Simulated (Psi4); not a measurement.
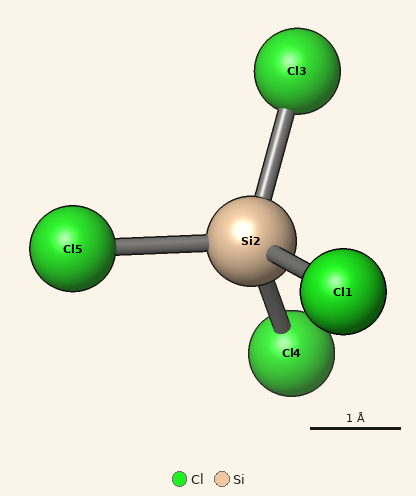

The structure as given in the input (ball-and-stick view, seen at a tilt; atoms are numbered from 1 in the order of the input). Bond lengths as drawn: Cl–Si 2.02 Å.

**SiCl₄: geometry relaxation (part 1 of 2)**

The run: geometry relaxation of SiCl₄, SMILES Cl[Si](Cl)(Cl)Cl. Method and program: PBE0/def2-TZVP, RKS, dispersion D4 (Psi4 1.11).

The geometry comes from this level: PBE0-D4/def2-TZVP.

### Input (input.dat)
```
memory 1600 MB

molecule {
  Cl    -0.962600    -0.087600     1.762300
  Si     0.010000    -0.014700    -0.008300
  Cl     1.655400    -1.185900     0.078100
  Cl    -1.212100    -0.676900    -1.476100
  Cl     0.559300     1.891400    -0.397500
  units angstrom
}

set {
  basis        def2-TZVP
  geom_maxiter 60
}

result, w = optimize("pbe0-d4", return_wfn=True)
```

Machine: 1 thread of AMD EPYC (Zen 3), 128 GiB of memory available, shared host.

Run as:
```bash
psi4 -n 1 input.dat output.dat
```

### Output
```
Psi4 1.11 release

gradient() will perform analytic gradient computation.

   => Loading Basis Set <=

    Name: DEF2-TZVP
    Role: ORBITAL
    Keyword: BASIS

   => PBE0-D4(BJ,EEQ)ATM: Empirical Dispersion <=

        a1 =       0.400856
        a2 =       5.029288
       alp =      16.000000
        s6 =       1.000000
        s8 =       1.200655
        s9 =       1.000000
        ga =       3.000000
        gc =       2.000000
        wf =       6.000000

         ---------------------------------------------------------
                                   SCF
                              RKS Reference
                        1 Threads,   1525 MiB Core
         ---------------------------------------------------------

  ==> Geometry <==

    Molecular point group: c1
    Full point group: C1

    Geometry (in Angstrom), charge = 0, multiplicity = 1:

       Center              X                  Y                   Z               Mass
    ------------   -----------------  -----------------  -----------------  -----------------
         CL          -0.972600000000    -0.072858333791     1.770600000000    34.968852682000
         SI          -0.000000000000     0.000041666209     0.000000000000    27.976926534650
         CL           1.645400000000    -1.171158333791     0.086400000000    34.968852682000
         CL          -1.222100000000    -0.662158333791    -1.467800000000    34.968852682000
         CL           0.549300000000     1.906141666209    -0.389200000000    34.968852682000

  Running in c1 symmetry.

  Rotational constants: A =      0.04424  B =      0.04424  C =      0.04424 [cm^-1]
  Rotational constants: A =   1326.27507  B =   1326.24650  C =   1326.21067 [MHz]
  Nuclear repulsion =  527.177977359409056

  Charge       = 0
  Multiplicity = 1
  Electrons    = 82
  Nalpha       = 41
  Nbeta        = 41

  ==> Algorithm <==

  SCF Algorithm Type is DF.
  DIIS enabled.
  MOM disabled.
  Fractional occupation disabled.
  Guess Type is SAD.
  Energy threshold   = 1.00e-08
  Density threshold  = 1.00e-08
  Integral threshold = 1.00e-12

  ==> Primary Basis <==

  Basis Set: DEF2-TZVP
    Blend: DEF2-TZVP
    Number of shells: 65
    Number of basis functions: 185
    Number of Cartesian functions: 210
    Spherical Harmonics?: true
    Max angular momentum: 3

  ==> DFT Potential <==

   => LibXC <=

    Version 7.1.2

   => Composite Functional: PBE0-D4BJEEQATM <=

    PBE0-d4bjeeqatm Hyb-GGA Exchange-Correlation Functional

    Deriv               =              1
    GGA                 =           TRUE
    Meta                =          FALSE

    Exchange Hybrid     =           TRUE
    MP2 Hybrid          =          FALSE

   => Exchange Functionals <=

    0.7500   Perdew, Burke & Ernzerhof

   => Exact (HF) Exchange <=

    0.2500               HF

   => Correlation Functionals <=

    1.0000   Perdew, Burke & Ernzerhof

   => LibXC Density Thresholds  <==

    XC_HYB_GGA_XC_PBEH:  1.00E-15

   => Molecular Quadrature <=

    Radial Scheme          =       TREUTLER
    Pruning Scheme         =           NONE
    Nuclear Scheme         =       TREUTLER

    Blocking Scheme        =         OCTREE
    BS radius alpha        =              1
    Pruning alpha          =              1
    Radial Points          =             75
    Spherical Points       =            302
    Total Points           =         105379
    Total Blocks           =            890
    Max Points             =            256
    Max Functions          =            162
    Weights Tolerance      =       1.00E-15

   => Loading Basis Set <=

    Name: (DEF2-TZVP AUX)
    Role: JKFIT
    Keyword: DF_BASIS_SCF

  ==> Integral Setup <==

  DFHelper Memory: AOs need 0.163 GiB; user supplied 0.745 GiB.
  SCF_SUBTYPE=INCORE selected. In-core MEM_DF algorithm will be used.
  Using in-core AOs.

  ==> MemDFJK: Density-Fitted J/K Matrices <==

    J tasked:                   Yes
    K tasked:                   Yes
    wK tasked:                   No
    Memory [MiB]:               763
    Algorithm:                 Core
    Schwarz Cutoff:           1E-12
    Mask sparsity (%):       6.4397
    Fitting Condition:        1E-10

   => Auxiliary Basis Set <=

  Basis Set: (DEF2-TZVP AUX)
    Blend: DEF2-UNIVERSAL-JKFIT
    Number of shells: 190
    Number of basis functions: 640
    Number of Cartesian functions: 775
    Spherical Harmonics?: true
    Max angular momentum: 4

  Cached 100.0% of DFT collocation blocks in 0.372 [GiB].

  Minimum eigenvalue in the overlap matrix is 4.8693878746E-03.
  Reciprocal condition number of the overlap matrix is 1.0853880878E-03.
    Using symmetric orthogonalization.

  ==> Pre-Iterations <==

  SCF Guess: Superposition of Atomic Densities via on-the-fly atomic UHF (no occupation information).

   -------------------------
    Irrep   Nso     Nmo
   -------------------------
     A        185     185
   -------------------------
    Total     185     185
   -------------------------

  ==> Iterations <==

                           Total Energy        Delta E     RMS |[F,P]|

   @DF-RKS iter SAD: -2129.96766682957104   -2.12997e+03   0.00000e+00
   @DF-RKS iter   1: -2129.79164338186183    1.76023e-01   2.92929e-03 ADIIS/DIIS
   @DF-RKS iter   2: -2129.82177171207422   -3.01283e-02   1.89028e-03 ADIIS/DIIS
   @DF-RKS iter   3: -2129.85622239821350   -3.44507e-02   3.18062e-04 ADIIS/DIIS
   @DF-RKS iter   4: -2129.85796548435655   -1.74309e-03   8.66130e-05 DIIS
   @DF-RKS iter   5: -2129.85807715249712   -1.11668e-04   6.09939e-06 DIIS
   @DF-RKS iter   6: -2129.85807753767540   -3.85178e-07   1.01947e-06 DIIS
   @DF-RKS iter   7: -2129.85807755648239   -1.88070e-08   8.64614e-08 DIIS
   @DF-RKS iter   8: -2129.85807755664064   -1.58252e-10   6.53714e-09 DIIS
  Energy and wave function converged.

  ==> Post-Iterations <==

   Electrons on quadrature grid:
      Ntotal   =   82.0000044014 ; deviation = 4.401e-06

    Orbital Energies [Eh]
    ---------------------

    Doubly Occupied:

       1A   -101.728489     2A   -101.728487     3A   -101.728484
       4A   -101.728479     5A    -66.386794     6A     -9.556069
       7A     -9.556068     8A     -9.556064     9A     -9.556060
      10A     -7.287962    11A     -7.287955    12A     -7.287952
      13A     -7.287946    14A     -7.282732    15A     -7.282729
      16A     -7.282728    17A     -7.282725    18A     -7.282724
      19A     -7.282722    20A     -7.282719    21A     -7.282714
      22A     -5.454157    23A     -3.788670    24A     -3.788670
      25A     -3.788665    26A     -0.918688    27A     -0.870022
      28A     -0.870016    29A     -0.870011    30A     -0.568847
      31A     -0.465037    32A     -0.465034    33A     -0.465032
      34A     -0.392527    35A     -0.392525    36A     -0.380579
      37A     -0.380575    38A     -0.380575    39A     -0.350656
      40A     -0.350654    41A     -0.350651

    Virtual:

      42A     -0.020584    43A      0.022541    44A      0.022543
      45A      0.022555    46A      0.115246    47A      0.147561
      48A      0.147565    49A      0.147567    50A      0.159051
      51A      0.159056    52A      0.201229    53A      0.201233
      54A      0.201234    55A      0.312326    56A      0.312330
      57A      0.319059    58A      0.327423    59A      0.327426
      60A      0.327427    61A      0.344292    62A      0.344295
      63A      0.344297    64A      0.364953    65A      0.364960
      66A      0.364962    67A      0.408180    68A      0.408181
      69A      0.408184    70A      0.431078    71A      0.431080
      72A      0.538921    73A      0.538924    74A      0.538936
      75A      0.566311    76A      0.566318    77A      0.566331
      78A      0.618463    79A      0.618478    80A      0.618487
      81A      0.678384    82A      0.699017    83A      0.699021
      84A      0.699048    85A      0.776697    86A      0.776703
      87A      0.939952    88A      0.939956    89A      0.939959
      90A      1.066104    91A      1.072831    92A      1.072840
      93A      1.113311    94A      1.113313    95A      1.113331
      96A      1.190155    97A      1.251002    98A      1.251014
      99A      1.251032   100A      1.264653   101A      1.264669
     102A      1.264673   103A      1.540631   104A      1.540639
     105A      1.540643   106A      1.743472   107A      1.743484
     108A      1.746034   109A      1.746038   110A      1.746060
     111A      1.770687   112A      1.770700   113A      1.770713
     114A      1.835075   115A      1.835083   116A      1.835096
     117A      1.871043   118A      1.871047   119A      1.871052
     120A      1.902703   121A      1.902714   122A      1.910073
     123A      1.910077   124A      1.910098   125A      1.963225
     126A      2.046156   127A      2.046159   128A      2.046169
     129A      2.060533   130A      2.060536   131A      2.063518
     132A      2.063519   133A      2.063522   134A      2.064740
     135A      2.064749   136A      2.064757   137A      2.065717
     138A      2.105849   139A      2.191449   140A      2.191471
     141A      2.226492   142A      2.226503   143A      2.226523
     144A      2.242451   145A      2.242457   146A      2.242463
     147A      2.247583   148A      2.257268   149A      2.257282
     150A      2.257299   151A      2.418862   152A      2.418877
     153A      2.418883   154A      2.547172   155A      2.555222
     156A      2.555248   157A      2.555260   158A      2.630852
     159A      2.630904   160A      2.630920   161A      2.673722
     162A      2.673741   163A      2.983104   164A      2.983115
     165A      2.983140   166A      6.257176   167A      6.257179
     168A      6.257226   169A     10.335194   170A     10.753242
     171A     10.753265   172A     10.753301   173A     10.773740
     174A     10.773769   175A     10.790003   176A     10.790041
     177A     10.790047   178A     11.120622   179A     11.120631
     180A     11.120650   181A     11.657001   182A     24.897020
     183A     24.897031   184A     24.897036   185A     25.143166

    Final Occupation by Irrep:
              A
    DOCC [    41 ]
    NA   [    41 ]
    NB   [    41 ]

  @DF-RKS Final Energy: -2129.85807755664064

   => Energetics <=

    Nuclear Repulsion Energy =            527.1779773594090557
    One-Electron Energy =               -3994.4015337451255618
    Two-Electron Energy =                1438.0899494493839939
    DFT Exchange-Correlation Energy =    -100.7159573429797490
    Empirical Dispersion Energy =          -0.0085132773285536
    VV10 Nonlocal Energy =                  0.0000000000000000
    Total Energy =                      -2129.8580775566406373

Computation Completed

Properties will be evaluated at   0.000000,   0.000000,   0.000000 [a0]

Properties computed using the SCF density matrix

 Multipole Moments:

 ------------------------------------------------------------------------------------
     Multipole            Electronic (a.u.)      Nuclear  (a.u.)        Total (a.u.)
 ------------------------------------------------------------------------------------
```

Cost: the Psi4 run behind this (5 atoms in its input) took 23 s of wall time on one thread of AMD EPYC 7R43 (Zen 3). The machine was shared, so the time is rough.
